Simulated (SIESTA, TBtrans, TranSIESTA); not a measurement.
# 3 Al atoms in a Si chain: electron transport, part 3 of 4

Aim: the current through 3 Al atoms in a Si chain as the bias grows, with the potential solved under bias. The current runs along the third cell vector; the first and last atoms are layers of the leads.

SIESTA 5.4.2, TranSIESTA 5.4.2 and TBtrans 5.4.2; PBE, numerical atomic orbitals (DZP), PseudoDojo norm-conserving files converted to PSML; Green functions with half-infinite leads (the session's first sound run).

So far, transmission at the Fermi level: step 4 (T(E) at 0 V) 2.29. Also open channels of the lead: step 4 3.00.

### 6. Transmission and current under bias, bias 0.2 V

This step: PBE, numerical atomic orbitals (DZP), PseudoDojo norm-conserving files converted to PSML; open system by non-equilibrium Green functions (TBtrans 5.4.2).

The transmission is formed anew from the Hamiltonian under bias, and the current is its integral weighted by the difference of the leads' Fermi functions.

TBT.fdf

```
TS.Voltage 0.2 eV
%block TBT.k
  1 0 0 0.0
  0 1 0 0.0
  0 0 1 0.0
%endblock TBT.k
%block TBT.Contour.line
  from -2.0125 eV to 2.0125 eV
  delta 0.025 eV
  method mid-rule
%endblock TBT.Contour.line
TBT.T.Bulk true
TBT.DOS.Gf true
TBT.T.Eig 3
TBT.Elecs.Eta 0.0001 eV
TBT.DOS.A true
TBT.Current.Orb true
%include DEV.fdf
```

Run with:

```sh
$ OMP_NUM_THREADS=1 mpirun -n 2 tbtrans TBT.fdf > main.tbt0.2.out
```

What it wrote:

```text
[set-up: chosen lines alone; mixer, timer, moment and ruler lines and repeats of a warning are left out throughout]
                           *  WELCOME TO TBtrans  *
reinit: Reading from file TBT.fdf
reinit: System Label: DEV
tbt: Number of transport k-points = 1
tbt: Electronic temperature (reference)             =  300.0000 K
tbt: Voltage                                        =    0.2000 Volts
tbt:           >> Electrodes <<
tbt: >> Left
tbt:   Chemical shift                               =    0.100000 eV
tbt:   Electronic temperature                       =  300.000000 K
tbt:   Electrode self-energy imaginary Eta          =  0.1000E-03 eV
tbt: >> Right
tbt:   Chemical shift                               =   -0.100000 eV
tbt:   Electronic temperature                       =  300.000000 K
tbt:   Electrode self-energy imaginary Eta          =  0.1000E-03 eV
ts:              >> TBtrans contour <<
 Left principal cell is perfect!
 Right principal cell is perfect!
Region (7): [A]-device
  [ 5 -- 11 ]
  [ 1 -- 4 ]
  [ 5 -- 8 ]
  [ 12 -- 15 ]
  [ 8 -- 11 ]
Region (3): [TRI] device region
tbt: [memory] sum of electrode and sparse: 837.496 kB
tbt: Estimated file size of DEV.TBT.nc: 3.984 MB
[...]
Currents (ensure entire Fermi function window):
Left -> Right, V [V] / I [A]: 0.200000     V / 0.175032E-04 A
Left -> Right, V [V] / P [W]: 0.200000     V / -.164964E-05 W
```

Wall time 2.1 s (2 MPI ranks of Intel Xeon Platinum 8559C (Emerald Rapids), shared host); peak memory 0.19 GiB.

Numbers from this step:

```
transmission at the Fermi level : 2.300
current                         : 3.50e-5 A, both spins
```

One spin; bias 0.2 V; set to 0 where a lead has no channel. The transmission by energy, zero at the mean Fermi level:

```
energy (eV)  transmission
     -2.000             0
     -1.500             0
     -1.000        0.0244
     -0.500         0.480
      0.000          2.30
      0.500          2.49
      1.000          2.55
      1.500          2.73
      2.000          2.93
```

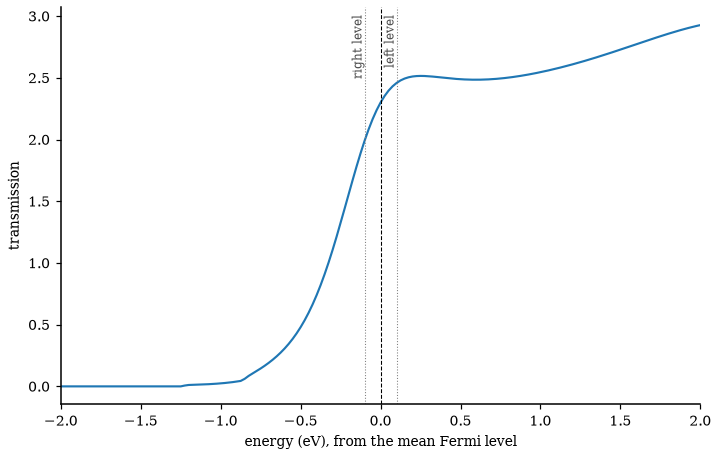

Transmission, plotted against energy.

The current is 35.0 μA for both spins, so I/V is 2.26 G0. TBtrans prints one spin, half of that. By hand: Landauer's sum over the window from -0.1 to 0.1 eV: T at five even points is 1.99, 2.16, 2.30, 2.40, 2.46, Simpson's rule gives a mean of 2.27, and I ≈ 77.48 µS × 2.27 × 0.2 V = 35.2 μA, with sharp Fermi edges.

### 7. Self-consistent junction under bias, bias 0.4 V

This step: PBE, numerical atomic orbitals (DZP), PseudoDojo norm-conserving files converted to PSML; open system by non-equilibrium Green functions (TranSIESTA 5.4.2).

The bias moves on to 0.4 V from the last converged density.

DEV.fdf

```
SystemLabel DEV
NumberOfAtoms 15
NumberOfSpecies 2
%block ChemicalSpeciesLabel
  1 14 Si
  2 13 Al
%endblock ChemicalSpeciesLabel
LatticeConstant 1.0 Ang
%block LatticeVectors
  9.000000 0.000000 0.000000
  0.000000 9.000000 0.000000
  0.000000 0.000000 33.547800
%endblock LatticeVectors
AtomicCoordinatesFormat Ang
%block AtomicCoordinatesAndAtomicSpecies
  4.500000 4.500000 1.100000 1
  4.500000 4.500000 3.300000 1
  4.500000 4.500000 5.500000 1
  4.500000 4.500000 7.700000 1
  4.500000 4.500000 9.900000 1
  4.500000 4.500000 12.100000 1
  4.500000 4.500000 14.373900 2
  4.500000 4.500000 16.773900 2
  4.500000 4.500000 19.173900 2
  4.500000 4.500000 21.447800 1
  4.500000 4.500000 23.647800 1
  4.500000 4.500000 25.847800 1
  4.500000 4.500000 28.047800 1
  4.500000 4.500000 30.247800 1
  4.500000 4.500000 32.447800 1
%endblock AtomicCoordinatesAndAtomicSpecies
XC.Functional GGA
XC.Authors PBE
PAO.BasisSize DZP
PAO.EnergyShift 0.01 Ry
PAO.SplitNorm 0.15
Mesh.Cutoff 250 Ry
ElectronicTemperature 300 K
Spin non-polarized
MaxSCFIterations 120
SCF.MustConverge true
SCF.DM.Tolerance 0.002
SCF.H.Tolerance 0.03 eV
TS.SCF.DM.Tolerance 0.0001
TS.SCF.H.Tolerance 3.675e-04 Ry
SCF.Mixer.Method Pulay
SCF.Mixer.Weight 0.1
SCF.Mixer.History 4
WriteMullikenPop 1
%block kgrid.MonkhorstPack
  1 0 0 0.0
  0 1 0 0.0
  0 0 5 0.0
%endblock kgrid.MonkhorstPack
%block TS.Elecs
  Left
  Right
%endblock TS.Elecs
%block TS.Elec.Left
  HS ELEC.TSHS
  chemical-potential Left
  semi-inf-direction -A3
  electrode-position 1
  bulk true
  Eta 0.0001 eV
  Out-of-core true
  tbt.Out-of-core false
%endblock TS.Elec.Left
%block TS.Elec.Right
  HS ELEC.TSHS
  chemical-potential Right
  semi-inf-direction +A3
  electrode-position end -1
  bulk true
  Eta 0.0001 eV
  Out-of-core true
  tbt.Out-of-core false
%endblock TS.Elec.Right
%block TS.ChemPots
  Left
  Right
%endblock TS.ChemPots
%block TS.ChemPot.Left
  mu V/2
  contour.eq
    begin
      C-Left
      T-Left
    end
%endblock TS.ChemPot.Left
%block TS.Contour.C-Left
  part circle
  from -30.0 eV + V/2 to -10 kT + V/2
  points 25
  method g-legendre
%endblock TS.Contour.C-Left
%block TS.Contour.T-Left
  part tail
  from prev to inf
  points 10
  method g-fermi
%endblock TS.Contour.T-Left
%block TS.ChemPot.Right
  mu -V/2
  contour.eq
    begin
      C-Right
      T-Right
    end
%endblock TS.ChemPot.Right
%block TS.Contour.C-Right
  part circle
  from -30.0 eV - V/2 to -10 kT - V/2
  points 25
  method g-legendre
%endblock TS.Contour.C-Right
%block TS.Contour.T-Right
  part tail
  from prev to inf
  points 10
  method g-fermi
%endblock TS.Contour.T-Right
TS.Elecs.Neglect.Principal true
TS.Contours.Eq.Pole 2.5 eV
%block TS.Contours.nEq
  neq
%endblock TS.Contours.nEq
%block TS.Contour.nEq.neq
  part line
  from -|V|/2 - 5 kT to |V|/2 + 5 kT
  delta 0.02 eV
  method mid-rule
%endblock TS.Contour.nEq.neq
SaveElectrostaticPotential true
DM.UseSaveDM true
SolutionMethod transiesta
TS.Voltage 0.4 eV
TS.SCF.dQ.Converge false
TS.Contours.nEq.Eta 0.005 eV
```

Run with:

```sh
$ OMP_NUM_THREADS=1 mpirun -n 2 siesta DEV.fdf > main.scf0.4.out
```

What it wrote:

```text
[...]
initatomlists: Number of atoms, orbitals, and projectors:     15   195   270
siesta: k-grid: Number of k-points = 3
ts: Voltage                                         =    0.4000 Volts
Attempting to read DM, EDM from TSDE file... Succeeded...
InitMesh: MESH = 90 x 90 x 320 = 2592000
[...]
iscf     Eharris(eV)        E_KS(eV)     FreeEng(eV)     dDmax    Ef(eV) dHmax(eV)
[...]
ts-scf:    8    -1969.582231    -1969.586344    -1969.586344  0.000456 -4.755412  0.004741
ts-q:    23.656    14.652     1.330    14.652     1.359  0.146E-02
[...]
ts-q:    23.655    14.652     1.329    14.652     1.359  0.110E-02
ts-scf:   11    -1969.580605    -1969.580839    -1969.580839  0.000054 -4.755412  0.001218
[...]
SCF Convergence by DM+H criterion
max |DM_out - DM_in|         :     0.0000536028
max |H_out - H_in|      (eV) :     0.0012180748
     Q(TS) - Q(dev)          :     0.0010989209
SCF cycle converged after 11 iterations
Total charge                  [Q]  :     57.00110
Excess charge                [dQ]  :  1.09892E-03
siesta:         Total =   -1535.734951
siesta:         Fermi =      -4.755412
dhscf: Vacuum level (max, mean) =    0.162663   -0.191080 eV
Job completed
```

Elapsed: 31 s, on 2 MPI ranks; peak memory 0.77 GiB.

The potential energy less that at 0 V, bias 0.4 V oscillates, so the rows of the table below give means over windows of 6.08 Å about each position, cut where the curve ends. Its maxima inside the range that stand out by 2 % of the span (Å: eV): 7.8: 0.197, 11.5: 0.0512, 13.8: 0.0420, 16.0: 0.0301, 22.6: -0.0119, 28.3: -0.168. Its minima: 5.5: 0.162, 10.8: 0.0397, 12.7: 0.00953, 15.1: 0.00906, 19.6: -0.0946, 25.7: -0.203.

Electrostatic, mean over the points within 1.5 Å of the atoms' projections. Table of potential energy less that at 0 V, bias 0.4 V by z; means over each step:

```
z (Å)  potential energy less that at 0 V, bias 0.4 V (eV)
 3.04                                               0.177
 9.12                                               0.114
15.20                                             0.00705
21.28                                             -0.0528
27.36                                              -0.176
33.44                                              -0.188
```

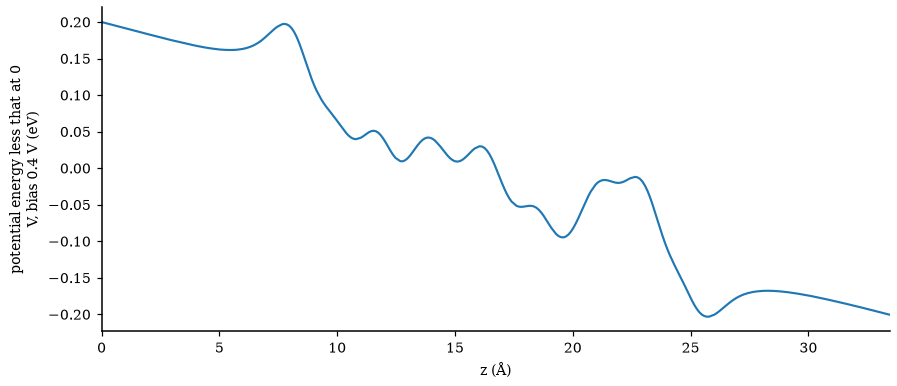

Potential energy less that at 0 V, bias 0.4 V against z.

The open region is not held to a fixed charge; it ends 0.0011 electron over neutrality, which is small. Over a third of the bias falls in the electrode layers or within 2 Å of them; a longer scattering region was not tried.

### 8. Transmission and current under bias, bias 0.4 V

This step: PBE, numerical atomic orbitals (DZP), PseudoDojo norm-conserving files converted to PSML; open system by non-equilibrium Green functions (TBtrans 5.4.2).

Edit TBT.fdf of step 6 so:

```diff
@@ -1,2 +1,2 @@
-TS.Voltage 0.2 eV
+TS.Voltage 0.4 eV
 %block TBT.k
```

Run with:

```sh
$ OMP_NUM_THREADS=1 mpirun -n 2 tbtrans TBT.fdf > main.tbt0.4.out
```

What it wrote:

```text
[set-up: chosen lines alone; mixer, timer, moment and ruler lines and repeats of a warning are left out throughout]
                           *  WELCOME TO TBtrans  *
reinit: Reading from file TBT.fdf
reinit: System Label: DEV
tbt: Number of transport k-points = 1
tbt: Electronic temperature (reference)             =  300.0000 K
tbt: Voltage                                        =    0.4000 Volts
tbt:           >> Electrodes <<
tbt: >> Left
tbt:   Chemical shift                               =    0.200000 eV
tbt:   Electronic temperature                       =  300.000000 K
[...]
tbt:   Electronic temperature                       =  300.000000 K
tbt:   Electrode self-energy imaginary Eta          =  0.1000E-03 eV
ts:              >> TBtrans contour <<
 Left principal cell is perfect!
 Right principal cell is perfect!
Region (7): [A]-device
  [ 5 -- 11 ]
  [ 1 -- 4 ]
  [ 5 -- 8 ]
  [ 12 -- 15 ]
  [ 8 -- 11 ]
Region (3): [TRI] device region
tbt: [memory] sum of electrode and sparse: 837.496 kB
tbt: Estimated file size of DEV.TBT.nc: 3.984 MB
[...]
Currents (ensure entire Fermi function window):
Left -> Right, V [V] / I [A]: 0.400000     V / 0.344268E-04 A
Left -> Right, V [V] / P [W]: 0.400000     V / -.634714E-05 W
```

Run time: 2.3 s. Hardware: 2 MPI ranks; peak memory 0.19 GiB.

One spin; bias 0.4 V; set to 0 where a lead has no channel. Transmission against energy, zero at the mean Fermi level:

```
energy (eV)  transmission
     -2.000             0
     -1.500             0
     -1.000        0.0290
     -0.500         0.496
      0.000          2.33
      0.500          2.50
      1.000          2.56
      1.500          2.74
      2.000          2.93
```

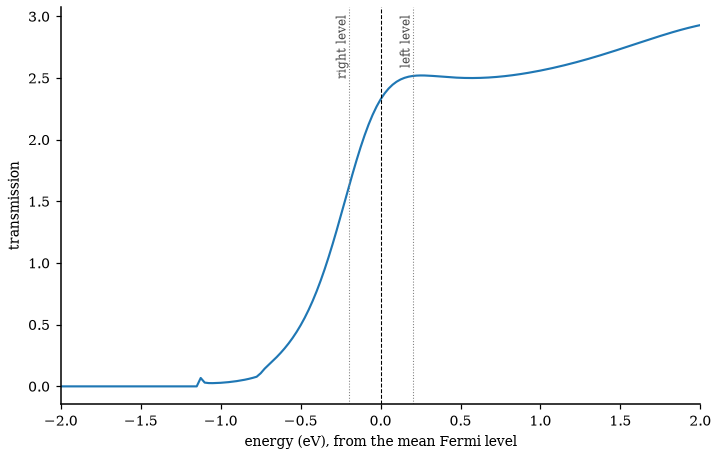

Transmission against energy.

The current is 68.9 μA for both spins, so I/V is 2.22 G0. TBtrans prints one spin, half of that.

### 9. Self-consistent junction under bias, bias 0.6 V

This step: PBE, numerical atomic orbitals (DZP), PseudoDojo norm-conserving files converted to PSML; open system by non-equilibrium Green functions (TranSIESTA 5.4.2).

The bias moves on to 0.6 V from the last converged density.

Edit DEV.fdf of step 7 so:

```diff
@@ -136,3 +136,3 @@
 SolutionMethod transiesta
-TS.Voltage 0.4 eV
+TS.Voltage 0.6 eV
 TS.SCF.dQ.Converge false
```

Run with:

```sh
$ OMP_NUM_THREADS=1 mpirun -n 2 siesta DEV.fdf > main.scf0.6.out
```

What it wrote:

```text
[...]
initatomlists: Number of atoms, orbitals, and projectors:     15   195   270
siesta: k-grid: Number of k-points = 3
ts: Voltage                                         =    0.6000 Volts
Attempting to read DM, EDM from TSDE file... Succeeded...
InitMesh: MESH = 90 x 90 x 320 = 2592000
[...]
iscf     Eharris(eV)        E_KS(eV)     FreeEng(eV)     dDmax    Ef(eV) dHmax(eV)
[...]
ts-scf:    9    -1969.414651    -1969.417130    -1969.417130  0.000277 -4.755412  0.003249
ts-q:    23.664    14.652     1.317    14.652     1.360 -0.196E-02
[...]
ts-q:    23.664    14.652     1.317    14.652     1.360 -0.210E-02
ts-scf:   12    -1969.412855    -1969.412374    -1969.412374  0.000052 -4.755412  0.001111
[...]
SCF Convergence by DM+H criterion
max |DM_out - DM_in|         :     0.0000518111
max |H_out - H_in|      (eV) :     0.0011105019
     Q(TS) - Q(dev)          :    -0.0020978974
SCF cycle converged after 12 iterations
Total charge                  [Q]  :     56.99790
Excess charge                [dQ]  : -2.09790E-03
siesta:         Total =   -1535.566486
siesta:         Fermi =      -4.755412
dhscf: Vacuum level (max, mean) =    0.262662   -0.198072 eV
Job completed
```

The job ended after 35 s (2 MPI ranks; peak memory 0.78 GiB).

Electrostatic, mean over the points within 1.5 Å of the atoms' projections. Potential energy less that at 0 V, bias 0.6 V against z:

```
z (Å)  potential energy less that at 0 V, bias 0.6 V (eV)
    0                                               0.300
    2                                               0.275
    4                                               0.251
    6                                               0.244
    8                                               0.290
   10                                              0.0894
   12                                              0.0737
   14                                              0.0481
   16                                              0.0300
   18                                             -0.0860
   20                                              -0.148
   22                                             -0.0345
   24                                              -0.166
   26                                              -0.304
   28                                              -0.255
   30                                              -0.263
   32                                              -0.283
```

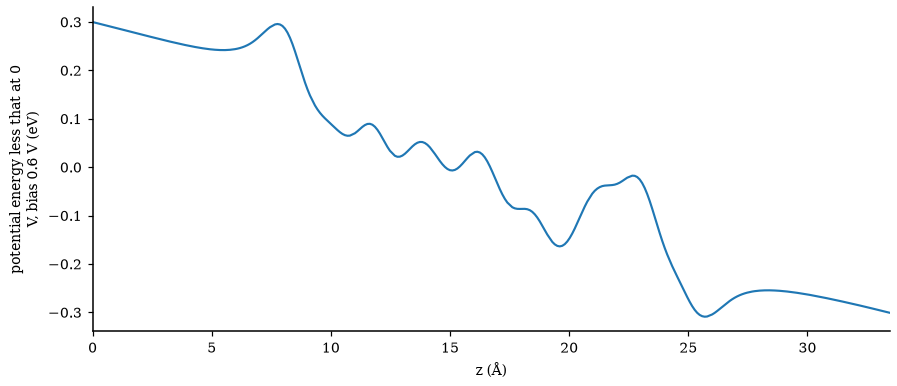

Potential energy less that at 0 V, bias 0.6 V against z.

The open region is not held to a fixed charge; it ends 0.0021 electron under neutrality, which is small. Over a third of the bias falls in the electrode layers or within 2 Å of them; a longer scattering region was not tried.

### 10. Transmission and current under bias, bias 0.6 V

This step: PBE, numerical atomic orbitals (DZP), PseudoDojo norm-conserving files converted to PSML; open system by non-equilibrium Green functions (TBtrans 5.4.2).

Edit TBT.fdf of step 8 so:

```diff
@@ -1,2 +1,2 @@
-TS.Voltage 0.4 eV
+TS.Voltage 0.6 eV
 %block TBT.k
```

Run with:

```sh
$ OMP_NUM_THREADS=1 mpirun -n 2 tbtrans TBT.fdf > main.tbt0.6.out
```

What it wrote:

```text
[set-up: chosen lines alone; mixer, timer, moment and ruler lines and repeats of a warning are left out throughout]
                           *  WELCOME TO TBtrans  *
reinit: Reading from file TBT.fdf
reinit: System Label: DEV
tbt: Number of transport k-points = 1
tbt: Electronic temperature (reference)             =  300.0000 K
tbt: Voltage                                        =    0.6000 Volts
tbt:           >> Electrodes <<
tbt: >> Left
tbt:   Chemical shift                               =    0.300000 eV
tbt:   Electronic temperature                       =  300.000000 K
[...]
tbt:   Electronic temperature                       =  300.000000 K
tbt:   Electrode self-energy imaginary Eta          =  0.1000E-03 eV
ts:              >> TBtrans contour <<
 Left principal cell is perfect!
 Right principal cell is perfect!
Region (7): [A]-device
  [ 5 -- 11 ]
  [ 1 -- 4 ]
  [ 5 -- 8 ]
  [ 12 -- 15 ]
  [ 8 -- 11 ]
Region (3): [TRI] device region
tbt: [memory] sum of electrode and sparse: 837.496 kB
tbt: Estimated file size of DEV.TBT.nc: 3.984 MB
[...]
Currents (ensure entire Fermi function window):
Left -> Right, V [V] / I [A]: 0.600000     V / 0.504742E-04 A
Left -> Right, V [V] / P [W]: 0.600000     V / -.135532E-04 W
```

The job ended after 2.4 s (2 MPI ranks; peak memory 0.2 GiB).

One spin; bias 0.6 V; set to 0 where a lead has no channel. The transmission by energy, zero at the mean Fermi level:

```
energy (eV)  transmission
     -2.000             0
     -1.800             0
     -1.600             0
     -1.400             0
     -1.200             0
     -1.000        0.0377
     -0.800        0.0755
     -0.600         0.295
     -0.400         0.812
     -0.200          1.69
      0.000          2.37
      0.200          2.53
      0.400          2.52
      0.600          2.52
      0.800          2.54
      1.000          2.58
      1.200          2.64
      1.400          2.71
      1.600          2.79
      1.800          2.87
      2.000          2.93
```

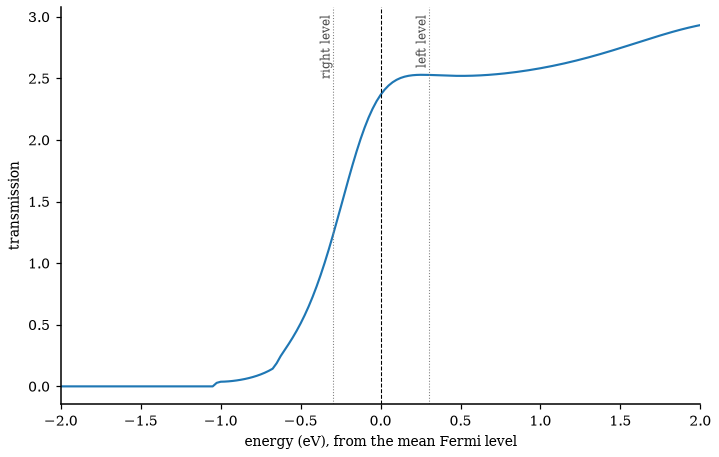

Transmission against energy.

The current is 101 μA for both spins, so I/V is 2.17 G0. TBtrans prints one spin, half of that. By hand: Landauer's sum over the window from -0.3 to 0.3 eV: T at five even points is 1.22, 1.91, 2.37, 2.51, 2.53, Simpson's rule gives a mean of 2.18, and I ≈ 77.48 µS × 2.18 × 0.6 V = 101 μA, with sharp Fermi edges.

### 11. The open system under bias, bias 0.8 V

This step: PBE, numerical atomic orbitals (DZP), PseudoDojo norm-conserving files converted to PSML; open system by non-equilibrium Green functions (TranSIESTA 5.4.2).

The bias moves on to 0.8 V from the last converged density.

Edit DEV.fdf of step 9 so:

```diff
@@ -136,3 +136,3 @@
 SolutionMethod transiesta
-TS.Voltage 0.6 eV
+TS.Voltage 0.8 eV
 TS.SCF.dQ.Converge false
```

Run with:

```sh
$ OMP_NUM_THREADS=1 mpirun -n 2 siesta DEV.fdf > main.scf0.8.out
```

What it wrote:

```text
[...]
initatomlists: Number of atoms, orbitals, and projectors:     15   195   270
siesta: k-grid: Number of k-points = 3
ts: Voltage                                         =    0.8000 Volts
Attempting to read DM, EDM from TSDE file... Succeeded...
InitMesh: MESH = 90 x 90 x 320 = 2592000
[...]
iscf     Eharris(eV)        E_KS(eV)     FreeEng(eV)     dDmax    Ef(eV) dHmax(eV)
[...]
ts-scf:    9    -1969.174610    -1969.184443    -1969.184443  0.000674 -4.755412  0.004562
ts-q:    23.672    14.652     1.304    14.652     1.361 -0.575E-02
[...]
ts-q:    23.672    14.652     1.304    14.652     1.361 -0.587E-02
ts-scf:   12    -1969.188405    -1969.185846    -1969.185846  0.000050 -4.755412  0.002556
[...]
SCF Convergence by DM+H criterion
max |DM_out - DM_in|         :     0.0000495792
max |H_out - H_in|      (eV) :     0.0025561503
     Q(TS) - Q(dev)          :    -0.0058657809
SCF cycle converged after 12 iterations
Total charge                  [Q]  :     56.99413
Excess charge                [dQ]  : -5.86578E-03
siesta:         Total =   -1535.339959
siesta:         Fermi =      -4.755412
dhscf: Vacuum level (max, mean) =    0.362662   -0.206718 eV
Job completed
```

Elapsed: 34 s, on 2 MPI ranks; peak memory 0.81 GiB.

The potential energy less that at 0 V, bias 0.8 V oscillates, so the rows of the table below give means over windows of 2.5 Å about each position, cut where the curve ends. Its maxima inside the range that stand out by 2 % of the span (Å: eV): 7.8: 0.394, 11.6: 0.136, 13.6: 0.0626, 16.1: 0.0285, 22.7: -0.0272, 28.4: -0.342. Its minima: 5.6: 0.322, 10.6: 0.0913, 12.9: 0.0419, 15.1: -0.0318, 19.6: -0.242, 25.7: -0.415.

Electrostatic, mean over the points within 1.5 Å of the atoms' projections. The potential energy less that at 0 V, bias 0.8 V by z; means over each step:

```
z (Å)  potential energy less that at 0 V, bias 0.8 V (eV)
  0.0                                               0.390
  2.5                                               0.359
  5.0                                               0.327
  7.5                                               0.356
 10.0                                               0.131
 12.5                                              0.0834
 15.0                                             0.00694
 17.5                                             -0.0790
 20.0                                              -0.182
 22.5                                             -0.0639
 25.0                                              -0.341
 27.5                                              -0.356
 30.0                                              -0.353
 32.5                                              -0.384
```

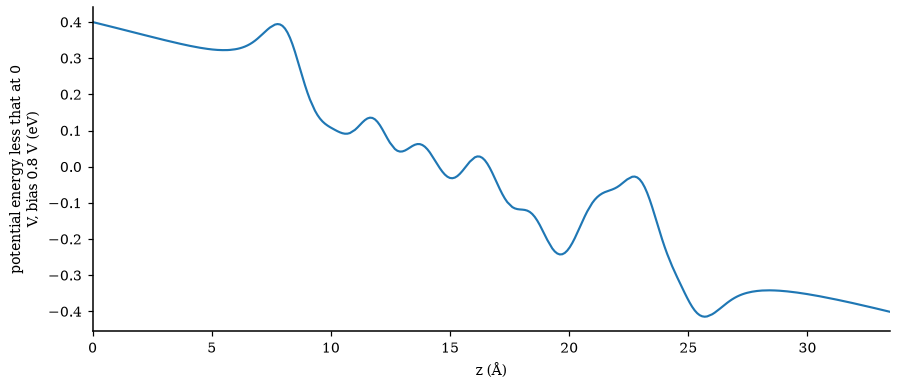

Potential energy less that at 0 V, bias 0.8 V against z.

The open region is not held to a fixed charge; it ends 0.0059 electron under neutrality, which is small. Over a third of the bias falls in the electrode layers or within 2 Å of them; a longer scattering region was not tried.

[end of part 3 of 4]

[Logs are printed without paths, hosts, clocks, repeated set-up lines and the standing remarks that a program may print on its own settings, such as how far it seeks lower states.]

[Hosts, paths, dates, database ids (printed as entryN), source tags and the programs' standing remarks are cut or masked in the printed files.]

[The hand estimate by Mott's formula is printed only where it lies within 25 % of the full integral.]
